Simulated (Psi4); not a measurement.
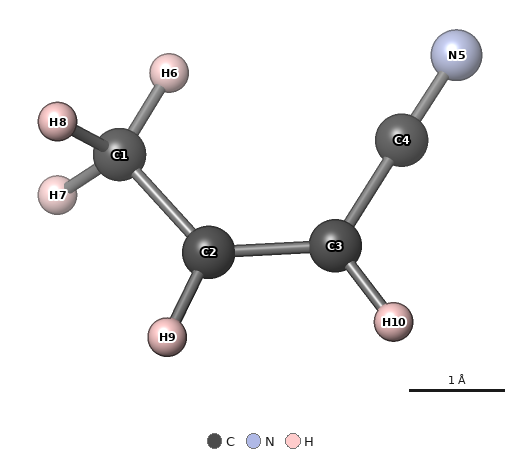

The structure (ball-and-stick view, seen at a tilt; atoms are numbered from 1 in the order of the input). Bond lengths as drawn: C–C 1.33 to 1.48 Å, C–H 1.08 to 1.09 Å and C–N 1.15 Å.

C4H5N: single-point calculation

C4H5N ((Z)-2-Butenenitrile), multiplicity 3, computed with wB97M-V/6-31G*, UKS (Psi4 1.11).

The geometry is that of the parent species in another charge or spin state. The geometry comes from this level: PBE0-D4/def2-TZVP.

The input (job.inp)
```
memory 2200 MB

molecule {
  0 3
  C     -0.874350    -0.903410     0.329390
  C      0.499540    -0.370780     0.490720
  C      1.000340     0.703190    -0.123930
  C      0.245920     1.488860    -1.037750
  N     -0.355550     2.133460    -1.780250
  H     -1.464900    -0.309790    -0.368830
  H     -0.841030    -1.937140    -0.028320
  H     -1.388710    -0.925420     1.295110
  H      1.158350    -0.903380     1.171210
  H      2.020400     1.024390     0.052650
  units angstrom
  symmetry c1
}

set basis 6-31G*
set reference uks
set puream true
set e_convergence 1e-09
set d_convergence 1e-08
set scf_type pk
set dft_radial_points 99
set dft_spherical_points 590
set maxiter 100

e = energy("wb97m-v")
print_variables()
```

Machine: 1 thread of Intel Xeon (Granite Rapids), 32 GiB of memory available, shared host.

Launch command:
```bash
psi4 -n 1 job.inp job.out
```

Output
```
Psi4 1.11 release

   => Loading Basis Set <=

    Name: 6-31G*
    Role: ORBITAL
    Keyword: BASIS

         ---------------------------------------------------------
                                   SCF
                              UKS Reference
                        1 Threads,   2098 MiB Core
         ---------------------------------------------------------

  ==> Geometry <==

    Molecular point group: c1
    Full point group: C1

    Geometry (in Angstrom), charge = 0, multiplicity = 3:

       Center              X                  Y                   Z               Mass
    ------------   -----------------  -----------------  -----------------  -----------------
         C           -0.948313566881    -1.467444323192     0.730471550444    12.000000000000
         C            0.425576433119    -0.934814323192     0.891801550444    12.000000000000
         C            0.926376433119     0.139155676808     0.277151550444    12.000000000000
         C            0.171956433119     0.924825676808    -0.636668449556    12.000000000000
         N           -0.429513566881     1.569425676808    -1.379168449556    14.003074004430
         H           -1.538863566881    -0.873824323192     0.032251550444     1.007825032230
         H           -0.914993566881    -2.501174323192     0.372761550444     1.007825032230
         H           -1.462673566881    -1.489454323192     1.696191550444     1.007825032230
         H            1.084386433119    -1.467414323192     1.572291550444     1.007825032230
         H            1.946436433119     0.460355676808     0.453731550444     1.007825032230

  Running in c1 symmetry.

  Rotational constants: A =      0.40483  B =      0.11738  C =      0.09254 [cm^-1]
  Rotational constants: A =  12136.53112  B =   3518.97930  C =   2774.40973 [MHz]
  Nuclear repulsion =  142.540530378907960

  Charge       = 0
  Multiplicity = 3
  Electrons    = 36
  Nalpha       = 19
  Nbeta        = 17

  ==> Algorithm <==

  SCF Algorithm Type is PK.
  DIIS enabled.
  MOM disabled.
  Fractional occupation disabled.
  Guess Type is SAD.
  Energy threshold   = 1.00e-09
  Density threshold  = 1.00e-08
  Integral threshold = 1.00e-12

  ==> Primary Basis <==

  Basis Set: 6-31G*
    Blend: 6-31G*
    Number of shells: 40
    Number of basis functions: 80
    Number of Cartesian functions: 85
    Spherical Harmonics?: true
    Max angular momentum: 2

  ==> DFT Potential <==

   => LibXC <=

    Version 7.1.2

   => Composite Functional: WB97M-V <=

    wB97M-V Hyb-GGA Exchange-Correlation Functional

    Deriv               =              1
    GGA                 =           TRUE
    Meta                =           TRUE

    Exchange Hybrid     =           TRUE
    MP2 Hybrid          =          FALSE

   => Exchange-Correlation Functionals <=

    1.0000   wB97M-V exchange-correlation functional

   => Exact (HF) Exchange <=

    0.8500            HF,LR [omega = 0.3000]
    0.1500               HF

   => LibXC Density Thresholds  <==

    XC_HYB_MGGA_XC_WB97M_V:  1.00E-13

   => VV10 Non-Local Parameters <=

    VV10 B              =     6.0000E+00
    VV10 C              =     1.0000E-02

   => Molecular Quadrature <=

    Radial Scheme          =       TREUTLER
    Pruning Scheme         =           NONE
    Nuclear Scheme         =       TREUTLER

    Blocking Scheme        =         OCTREE
    BS radius alpha        =              1
    Pruning alpha          =              1
    Radial Points          =             99
    Spherical Points       =            590
    Total Points           =         545686
    Total Blocks           =           3898
    Max Points             =            256
    Max Functions          =             79
    Weights Tolerance      =       1.00E-15

  ==> Integral Setup <==

  Using in-core PK algorithm.
   Calculation information:
      Number of atoms:                  10
      Number of AO shells:              40
      Number of primitives:             95
      Number of atomic orbitals:        85
      Number of basis functions:        80

      Integral cutoff                 1.00e-12
      Number of threads:                 1

  Performing in-core PK
  Using 15751260 doubles for integral storage.
  We computed 312265 shell quartets total.
  Whereas there are 336610 unique shell quartets.

  Computing range-separated integrals for PK
  We computed 312265 wK shell quartets total.
  Whereas there are 336610 wK unique shell quartets.

  ==> DiskJK: Disk-Based J/K Matrices <==

    J tasked:                  Yes
    K tasked:                  Yes
    wK tasked:                 Yes
    Omega:               3.000E-01
    Memory [MiB]:              312
    Schwarz Cutoff:          1E-12

  Cached 33.4% of DFT collocation blocks in 0.864 [GiB].

  Minimum eigenvalue in the overlap matrix is 1.5247129973E-03.
  Reciprocal condition number of the overlap matrix is 3.0445508984E-04.
    Using symmetric orthogonalization.

  ==> Pre-Iterations <==

  SCF Guess: Superposition of Atomic Densities via on-the-fly atomic UHF (no occupation information).

   -------------------------
    Irrep   Nso     Nmo
   -------------------------
     A         80      80
   -------------------------
    Total      80      80
   -------------------------

  ==> Iterations <==

                        Total Energy        Delta E     RMS |[F,P]|

   @UKS iter SAD:  -209.03039814364044   -2.09030e+02   0.00000e+00
   @UKS iter   1:  -209.73530875458454   -7.04911e-01   6.73413e-03 ADIIS/DIIS
   @UKS iter   2:  -209.78060696321330   -4.52982e-02   6.49911e-03 ADIIS/DIIS
   @UKS iter   3:  -209.89602761018273   -1.15421e-01   1.62130e-03 ADIIS/DIIS
   @UKS iter   4:  -209.90479439243140   -8.76678e-03   4.18377e-04 ADIIS/DIIS
   @UKS iter   5:  -209.90631631147605   -1.52192e-03   1.60226e-04 ADIIS/DIIS
   @UKS iter   6:  -209.90665627867551   -3.39967e-04   7.46961e-05 DIIS
   @UKS iter   7:  -209.90677080084012   -1.14522e-04   3.51094e-05 DIIS
   @UKS iter   8:  -209.90679416878891   -2.33679e-05   1.92021e-05 DIIS
   @UKS iter   9:  -209.90680408809354   -9.91930e-06   1.12057e-05 DIIS
   @UKS iter  10:  -209.90680878993587   -4.70184e-06   4.59460e-06 DIIS
   @UKS iter  11:  -209.90680948789736   -6.97961e-07   2.22305e-06 DIIS
   @UKS iter  12:  -209.90680961551723   -1.27620e-07   1.27644e-06 DIIS
   @UKS iter  13:  -209.90680966577125   -5.02540e-08   4.99760e-07 DIIS
   @UKS iter  14:  -209.90680967183616   -6.06491e-09   2.13264e-07 DIIS
   @UKS iter  15:  -209.90680967256347   -7.27312e-10   1.31684e-07 DIIS
   @UKS iter  16:  -209.90680967265982   -9.63496e-11   4.83631e-08 DIIS
   @UKS iter  17:  -209.90680967267858   -1.87583e-11   1.65669e-08 DIIS
   @UKS iter  18:  -209.90680967268082   -2.24532e-12   5.69597e-09 DIIS
  Energy and wave function converged.

  ==> Post-Iterations <==

   Electrons on quadrature grid:
      Nalpha   =   18.9999978526 ; deviation = -2.147e-06
      Nbeta    =   16.9999979324 ; deviation = -2.068e-06
      Ntotal   =   35.9999957850 ; deviation = -4.215e-06

   @Spin Contamination Metric:   1.775727622E-02
   @S^2 Expected:                2.000000000E+00
   @S^2 Observed:                2.017757276E+00
   @S   Expected:                1.000000000E+00
   @S   Observed:                1.000000000E+00

    Orbital Energies [Eh]
    ---------------------

    Alpha Occupied:

       1A    -14.529597     2A    -10.414626     3A    -10.393838
       4A    -10.373928     5A    -10.357110     6A     -1.044693
       7A     -0.970254     8A     -0.851103     9A     -0.744699
      10A     -0.635005    11A     -0.594431    12A     -0.548900
      13A     -0.503859    14A     -0.496891    15A     -0.489439
      16A     -0.469523    17A     -0.438632    18A     -0.413010
      19A     -0.215743

    Alpha Virtual:

      20A      0.120573    21A      0.186159    22A      0.194618
      23A      0.206806    24A      0.227961    25A      0.252060
      26A      0.258728    27A      0.272208    28A      0.380726
      29A      0.432167    30A      0.482890    31A      0.578610
      32A      0.606373    33A      0.627689    34A      0.680355
      35A      0.683061    36A      0.692978    37A      0.709746
      38A      0.753282    39A      0.769748    40A      0.780908
      41A      0.843805    42A      0.863070    43A      0.918489
      44A      0.929029    45A      0.949364    46A      0.950395
      47A      0.973002    48A      1.014328    49A      1.041576
      50A      1.082038    51A      1.159124    52A      1.230183
      53A      1.324207    54A      1.387709    55A      1.490167
      56A      1.493367    57A      1.585033    58A      1.626104
      59A      1.629609    60A      1.700119    61A      1.777332
      62A      1.847033    63A      1.962636    64A      2.003937
      65A      2.010703    66A      2.036536    67A      2.119701
      68A      2.130205    69A      2.153909    70A      2.277263
      71A      2.361657    72A      2.369015    73A      2.446961
      74A      2.550840    75A      2.694421    76A      2.779182
      77A      2.893077    78A      2.914597    79A      3.139101
      80A      3.446663

    Beta Occupied:

       1A    -14.520911     2A    -10.404150     3A    -10.396039
       4A    -10.360639     5A    -10.357865     6A     -1.029859
       7A     -0.936911     8A     -0.837427     9A     -0.722114
      10A     -0.621031    11A     -0.580556    12A     -0.517656
      13A     -0.494000    14A     -0.480421    15A     -0.457094
      16A     -0.443919    17A     -0.429983

    Beta Virtual:

      18A     -0.097381    19A      0.098293    20A      0.128969
      21A      0.200498    22A      0.212416    23A      0.232139
      24A      0.238052    25A      0.266994    26A      0.271971
      27A      0.286062    28A      0.390261    29A      0.440589
      30A      0.499862    31A      0.598360    32A      0.617580
      33A      0.638457    34A      0.699421    35A      0.702369
      36A      0.717493    37A      0.724073    38A      0.775921
      39A      0.786089    40A      0.789134    41A      0.855435
      42A      0.885053    43A      0.943891    44A      0.950753
      45A      0.959037    46A      0.974796    47A      0.979761
      48A      1.021777    49A      1.048037    50A      1.103159
      51A      1.180621    52A      1.246507    53A      1.336935
      54A      1.436431    55A      1.500641    56A      1.538753
      57A      1.617888    58A      1.636964    59A      1.658888
      60A      1.718742    61A      1.789802    62A      1.862345
      63A      1.987971    64A      2.038688    65A      2.049217
      66A      2.061225    67A      2.149334    68A      2.163069
      69A      2.186585    70A      2.308696    71A      2.383292
      72A      2.389446    73A      2.509027    74A      2.596661
      75A      2.734142    76A      2.816091    77A      2.921946
      78A      2.936763    79A      3.169205    80A      3.472289

    Final Occupation by Irrep:
              A
    DOCC [    17 ]
    SOCC [     2 ]
    NA   [    19 ]
    NB   [    17 ]

  @UKS Final Energy:  -209.90680967268082

   => Energetics <=

    Nuclear Repulsion Energy =            142.5405303789079596
    One-Electron Energy =                -563.5034252619375366
    Two-Electron Energy =                 232.2722897374493982
    DFT Exchange-Correlation Energy =     -21.3588096448941727
    Empirical Dispersion Energy =           0.0000000000000000
    VV10 Nonlocal Energy =                  0.1426051177934870
    Total Energy =                       -209.9068096726808221

  UHF NO Occupations:
  HONO-2 :   17  A 1.9936551
  HONO-1 :   18  A 1.0000000
  HONO-0 :   19  A 1.0000000
  LUNO+0 :   20  A 0.0063449
  LUNO+1 :   21  A 0.0007279
  LUNO+2 :   22  A 0.0005498
  LUNO+3 :   23  A 0.0003693

Computation Completed

Properties will be evaluated at   0.000000,   0.000000,   0.000000 [a0]

Properties computed using the SCF density matrix

 Multipole Moments:

 ------------------------------------------------------------------------------------
     Multipole            Electronic (a.u.)      Nuclear  (a.u.)        Total (a.u.)
 ------------------------------------------------------------------------------------

 L = 1.  Multiply by 2.5417464519 to convert [e a0] to [Debye]
 Dipole X            :          1.4088230           -0.8290765            0.5797464
 Dipole Y            :          4.5638204           -5.5089214           -0.9451009
 Dipole Z            :         -2.9096994            3.8731559            0.9634565
 Magnitude           :                                                    1.4688669

 ------------------------------------------------------------------------------------

	total time  =        254 seconds =       4.23 minutes

  Variable Map:
  ----------------------------------------------------------------------------
  "CURRENT ENERGY"              =>    -209.906809672681
  "CURRENT REFERENCE ENERGY"    =>    -209.906809672681
  "DD SOLVATION ENERGY"         =>       0.000000000000
  "DFT FUNCTIONAL TOTAL ENERGY" =>    -209.906809672681
  "DFT TOTAL ENERGY"            =>    -209.906809672681
  "DFT VV10 ENERGY"             =>       0.142605117793
  "DFT XC ENERGY"               =>     -21.358809644894
  "GRID ELECTRONS ALPHA"        =>      18.999997852579
  "GRID ELECTRONS BETA"         =>      16.999997932381
  "GRID ELECTRONS TOTAL"        =>      35.999995784960
  "NUCLEAR REPULSION ENERGY"    =>     142.540530378908
  "ONE-ELECTRON ENERGY"         =>    -563.503425261938
  "PCM POLARIZATION ENERGY"     =>       0.000000000000
  "PE ENERGY"                   =>       0.000000000000
  "SCF ITERATION ENERGY"        =>    -209.906809672681
  "SCF ITERATIONS"              =>      18.000000000000
  "SCF TOTAL ENERGY"            =>    -209.906809672681
  "TWO-ELECTRON ENERGY"         =>     232.272289737449
  "XC GRID RADIAL POINTS"       =>      99.000000000000
  "XC GRID SPHERICAL POINTS"    =>     590.000000000000
  "XC GRID TOTAL POINTS"        =>  545686.000000000000

  Array Variable Map:
  ----------------------------------------------------------------------------
  "CURRENT DIPOLE"              =>       0.579746422384 ... 0.963456498786 1 by 3
  "SCF DIPOLE"                  =>       0.579746422384 ... 0.963456498786 1 by 3
  "SCF TOTAL ENERGIES"          =>    -209.030398143640 ... -209.906809672681 1 by 19

    Psi4 run time: 0:04:13.92
```

Results in brief

| quantity | value |
| --- | --- |
| outcome | converged |
| total energy | −209.906810 hartree |
| basis functions | 80 |
| ⟨S²⟩ | 2.018 |
| dipole moment | 3.73 D |
| wall time | 4.3 min |
| peak memory | 1.3 GiB |
